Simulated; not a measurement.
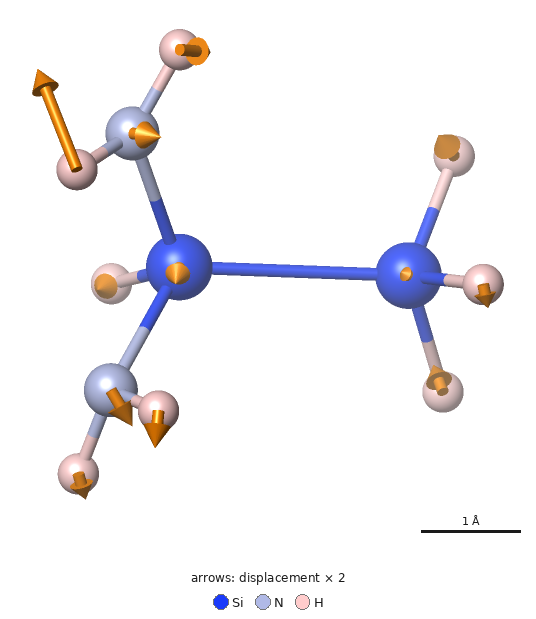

This is a relaxation of Si2N2H8. The starting structure is drawn; orange arrows show the displacements, magnified 2 times. The two geometries are superimposed by the best rigid fit.

The picture is a ball-and-stick view, seen at a tilt.

The run was meant to prepare an end point of a later path (reaction) calculation, from a guessed geometry; whether the relaxed structure still is that end point isn't judged here.

The calculation used UHF/6-31G*.

Input
```yaml
crystal:
  periodic: [false, false, false]
  atoms:
    - { symbol: Si, position_ang: [-0.244942, 0.490467, -0.377659] }
    - { symbol: "N", position_ang: [0.788282, 1.592424, 0.566761] }
    - { symbol: "N", position_ang: [0.877666, 0.166072, -1.624985] }
    - { symbol: H, position_ang: [1.670261, 0.760333, -1.439969] }
    - { symbol: H, position_ang: [-1.423534, 1.295631, -0.761535] }
    - { symbol: Si, position_ang: [-1.022437, -1.457315, 0.704011] }
    - { symbol: H, position_ang: [0.351092, 2.326616, 1.086332] }
    - { symbol: H, position_ang: [1.523206, 1.19068, 1.11488] }
    - { symbol: H, position_ang: [1.075441, -0.677874, -2.112085] }
    - { symbol: H, position_ang: [-2.005511, -1.117255, 1.757971] }
    - { symbol: H, position_ang: [0.092588, -2.196149, 1.342037] }
    - { symbol: H, position_ang: [-1.681913, -2.37363, -0.255559] }
magnetization:
  spin_polarized: true
basis:
  gaussian: { orbitals: "6-31G*" }
hamiltonian:
  xc: hf
relax:
  f_tol: 0.03
  max_steps: 50
```

Command:
```bash
dft run input.yaml --threads 2 --pin off --max-ram 3072MiB --backend cpu --events-out ev --progress --plain --runs-dir out
```

Which element moves most?

Hydrogen: up to 0.60 Å, against 0.22 Å for nitrogen.

What did the optimiser do to the structure, and how much energy did it gain?

H4 moves most after the best rigid fit: 0.60 Å. By element the largest moves are H 0.60 Å, N 0.22 Å, Si 0.16 Å. Among the contacts that change: Si1–N2 1.782 → 1.722 Å, Si1–N3 1.709 → 1.723 Å, N3–H4 1.008 → 0.999 Å, Si1–H5 1.478 → 1.484 Å. Among the angles between lasting bonds that change: Si1–N3–H4 105.7° → 120.2°, N2–Si1–N3 97.1° → 107.6°, Si1–N3–H9 130.5° → 121.9°. Over 8 accepted moves (11 points after the start) the energy falls by 0.282 eV. The largest force component goes from 0.93 to 0.03 eV/Å. The line search rejected the trial steps at points 2, 5, 9 of the run, counted from 0. The run took 15 s on 2 threads of AMD EPYC 7B13 (Zen 3), with other jobs on the host, peak memory 0.22 GiB.
